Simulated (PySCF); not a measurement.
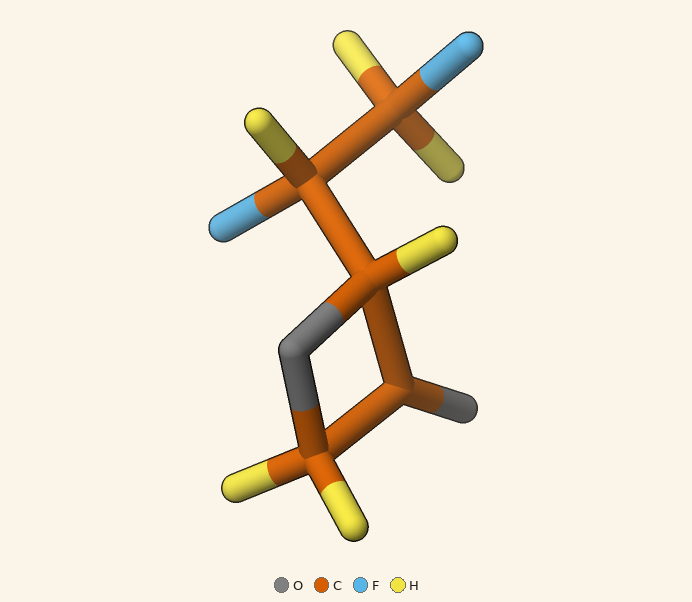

The computed structure is the end point of a GFN2-xTB optimisation. No frequency run is at hand to confirm it as a minimum. Properties computed with B3LYP/def2-SVPD, gas phase (PySCF 2.14.0). Excitations: vertical, linear response.

Estimate the dipole moment.

0.85 D.

Estimate the mean static polarisability.

65.4 bohr³.

What is the HOMO energy (Kohn–Sham orbital)?

−7.83 eV.

Estimate the lowest vertical singlet excitation.

4.34 eV.

The TDDFT B3LYP/def2-SVPD run behind this (15 atoms in its input) took 95 s of wall time on one thread (processor not recorded).
